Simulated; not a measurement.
Ga3P2N: single-point calculation

System: Ga3P2N (P3m1, 6 atoms in the cell).
Method: DFT, PBE, plane waves, PAW, no spin polarisation.

The structure was built on a prototype by a generator; it need not be a known phase. The run did not end well. The geometry comes from this level: r2SCAN. Figures and captions count atoms from 1; the log counts them from 0 in places.

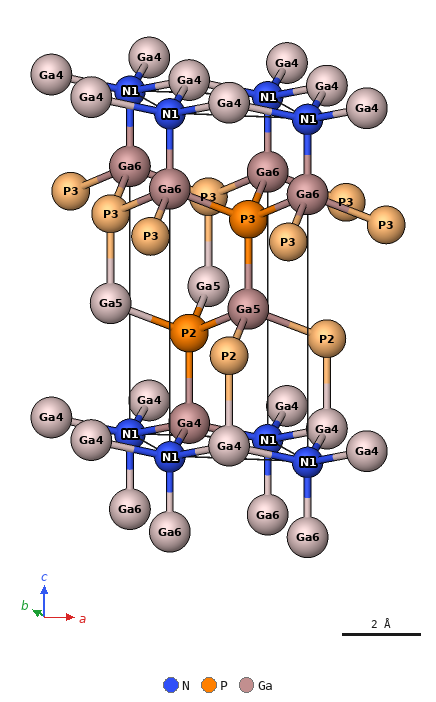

Figure 1. The structure (ball-and-stick view of the cell of the calculation, seen slightly off an axis; neighbours outside the cell are drawn fainter; atoms are numbered from 1 in the order of the input). An atom can appear more than once, as a periodic image. Near neighbours in the periodic cell (some may lie outside the picture): N has 4 Ga at 1.95 to 2.17 Å; P has 4 Ga at 2.28 to 2.35 Å; Ga has 3 N at 2.17 Å and 1 P at 2.35 Å; Ga has 4 P at 2.28 to 2.33 Å; Ga has 1 N at 1.95 Å and 3 P at 2.29 Å.

The input
```yaml
crystal:
  lattice:
    - [3.6482448559, 0.0, 0.0]
    - [-1.8241224279, 3.1594727244, 0.0]
    - [0.0, 0.0, 8.9509508718]
  atoms:
    - { symbol: "N", position: [0.0, 0.0, -0.0025891168] }
    - { symbol: P, position: [0.3333333333, 0.6666666667, 0.3195288232] }
    - { symbol: P, position: [0.6666666667, 0.3333333333, 0.6786553284] }
    - { symbol: Ga, position: [0.3333333333, 0.6666666667, 0.057404497] }
    - { symbol: Ga, position: [0.6666666667, 0.3333333333, 0.4178785768] }
    - { symbol: Ga, position: [0.0, 0.0, 0.7791218912] }
kpoints:
  mp_grid: { grid: [6, 6, 2] }
hamiltonian:
  xc: pbe
scf:
  occupations: { method: fermi_dirac, width: 0.02 }
  n_extra_bands: 5
  max_iter: 5
output:
  forces: true
  stress: true
  eigenvalues: true
```

Machine: 4 threads of Arm Neoverse V1, 112 GiB of memory available, shared host.

Launched with:
```bash
dft run input.yaml --threads 4 --pin off --max-ram 4608MiB --backend cpu --events-out ev --progress --plain --runs-dir out
```

What the program printed
```
scf.n_extra_bands = 5 over 27 filled bands (N_el = 54.0): the run solves 32 bands
Engine: dft, aarch64-unknown-linux-gnu
Pseudopotentials: kind: paw
Pseudopotential: N, paw, valence charge 5, recommended cutoff 420 eV (normal), N.paw
Pseudopotential: P, paw, valence charge 5, recommended cutoff 420 eV (normal), P.paw
Pseudopotential: Ga, paw, valence charge 13, recommended cutoff 420 eV (normal), Ga.paw
Functional definition: PBE
  parameter kappa = 0.804
  parameter beta = 0.06672455060314922
  exchange = pbe_x(kappa = kappa, mu = beta*pi^2/3)
  correlation = pbe_c(beta = beta)
Crystal: 6 atoms, lattice volume = 103.173 Å³
Basis set: ecut = 420 eV, 1961 PW (Γ), exchange–correlation on 50×50×120 points (8 copies of the dense FFT grid, shifted against one another)
Bands: 32, of which v1, the nominal top of the filled ones, is band 27 counted from 1 (26 counted from 0)
Symmetry: 6 space group operations
Space group: P3m1 (ITA 156), of the structure as read, at distance tolerance 4.7e-5 Å
k-points: 14 of 72 (time reversal used)
Non-local potential: N, projectors of the file, l = 0: 2, l = 1: 2, l = 2: 1
Non-local potential: P, projectors of the file, l = 0: 2, l = 1: 2, l = 2: 2
Non-local potential: Ga, projectors of the file, l = 0: 2, l = 1: 2, l = 2: 3, l = 3: 1
PAW form: soft (Blöchl's): semilocal exchange-correlation on the pseudo side does not see the compensation charge
PAW one-centre angular grid: N, 110 points (default); XC on 64 Gauss nodes
PAW one-centre angular grid: P, 110 points (default); XC on 64 Gauss nodes
PAW one-centre angular grid: Ga, 590 points (default); XC on 64 Gauss nodes
Initial density: superposition of atomic densities (neutral atoms: chi_scale 0, normalization atom), corrected by the library's trained network
Initial wavefunctions: pseudopotential atomic-orbital guess
Functional: x = pbe(κ = 0.804, μ = 0.2195149727645171), c = pbe(β = 0.06672455060314922)
SCF iter   1: F=—  HF=-13245.691803 eV  |F-HF|=—  |Δ(HF+E_count)|=         —  Δρ=2.54e-3  dr2=1.69e-2  ethr=1.77e-3  ⟨swp⟩=7.3  Hψ=2009  notcnv=0
preconditioner: auto → Resta (q_TF=auto, 2.449 Å⁻¹)  ε∞=4.6  [insulator: Δε(μ)=0.381 eV  Ē_g=14.101 eV  σ=0.020 eV  W_gap=0.50  n_scr=36 (ndim 8)  ℏωp=26.9 eV  f_vac=0.008  D(μ)=0.70/eV (n_scr^D=2)  ε∞_Penn≈4.6]
SCF iter   2: F=—  HF=-13245.688015 eV  |F-HF|=—  |Δ(HF+E_count)|=   3.79e-3  Δρ=1.15e-3  dr2=2.64e-3  ethr=3.14e-5  ⟨swp⟩=2.9  Hψ=789  notcnv=0  defer=12
SCF iter   3: F=—  HF=-13245.687559 eV  |F-HF|=—  |Δ(HF+E_count)|=   4.56e-4  Δρ=4.48e-4  dr2=3.56e-4  ethr=4.89e-6  ⟨swp⟩=6.4  Hψ=2781  notcnv=0
SCF iter   4: F=—  HF=-13245.687498 eV  |F-HF|=—  |Δ(HF+E_count)|=   6.12e-5  Δρ=2.21e-4  dr2=7.22e-5  ethr=6.59e-7  ⟨swp⟩=4.1  Hψ=2185  notcnv=0
SCF iter   5: F=—  HF=-13245.687458 eV  |F-HF|=—  |Δ(HF+E_count)|=   3.98e-5  Δρ=6.51e-5  dr2=6.22e-6  ethr=1.34e-7  ⟨swp⟩=3.7  Hψ=2240  notcnv=0
```

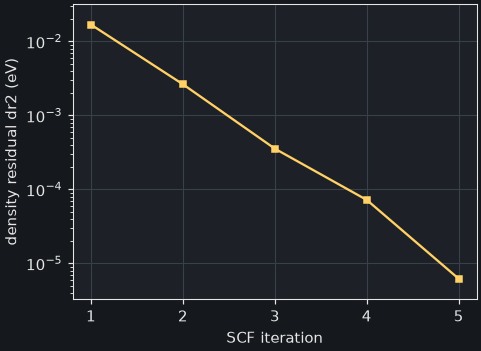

Figure 2. Convergence of the self-consistent field: density residual dr2 against the SCF iteration. The residual is still falling at the last step (down to 6 × 10⁻⁶), so the run was stopped before it got there.

```
Error: did not converge after 5 iterations: dr2 = 6.22e-6 (threshold 1.00e-7), under the density mixer `msr1`, which `scf.mixing.algorithm: auto` chose by the deck's other keys (type `scf.mixing.algorithm: msr1` to keep it); raise `scf.max_iter`, which need not help a stalled SCF, or adjust the mixing (`scf.mixing`) or, under a smearing, its width (`scf.occupations.width`, in either direction: another width is another result); this SCF holds its density and magnetisation to the symmetry operations that it keeps, and cannot end on a state that breaks one of them: if the state sought breaks one, re-run with `crystal.symmetry.detect: false`, without `crystal.symmetry.time_reversal: true`, on a non-collinear deck whose state breaks time reversal, with `crystal.symmetry.time_reversal: false` beside it (there exact exchange or a DFT+U term alone can polarise the run; a magnetic state wants starting moments), where the deck allows it (that run may end on another state, and need not converge either); this run sums exchange and correlation on more points than the dense box has (`basis.xc_grid`), where a deck that converges on the dense box may not converge: try another level (where the key is left out runs that use forces, runs that use the stress, dielectric runs by a finite field, finite-displacement phonons, runs of phonons.displacement_patterns under a GGA or a meta-GGA, phonons by method: dfpt, dielectric runs by the response, runs on support functions, runs on PAW files under a meta-GGA or a hybrid on one, runs at kind: all_electron or under a hybrid on a GGA, runs under a text's formulas of a gradient, and runs on PAW files that evaluate rPW86 or Becke's exchange or LYP's correlation can take a finer level, which can go by the root key accuracy; a number is taken as typed), or, where it is served, `1`, the dense box, on which forces and the stress change with where the atoms sit on the grid; a lower level also moves a field's Born charges, by the response (dielectric, § Limitations, in the input reference) or by a finite field; under a meta-GGA, try another mixer (`scf.mixing.algorithm: anderson` or `broyden`); mind that the stability of the state on which such a run converges can go unchecked at the default of `scf.lower_state_search`; see `basis.xc_grid`, Limitations — the other mixer that `auto` picks from is left to try (`scf.mixing.algorithm: broyden`); it can need more iterations, either can converge an SCF that the other leaves open, and the two can end on different states; the input reference at `scf.mixing.algorithm` says more, and from which start to try it
```

Outcome

```csv
quantity,value
outcome,not converged
space group (tolerance 0.01 Å),P3m1 (156)
wall time,1.5 s (CPU time 5.4 s)
peak memory,0.34 GiB
```

What went wrong

Some settings of this run were drawn to be unusual or wrong. The run did not converge. Its last values are not results.
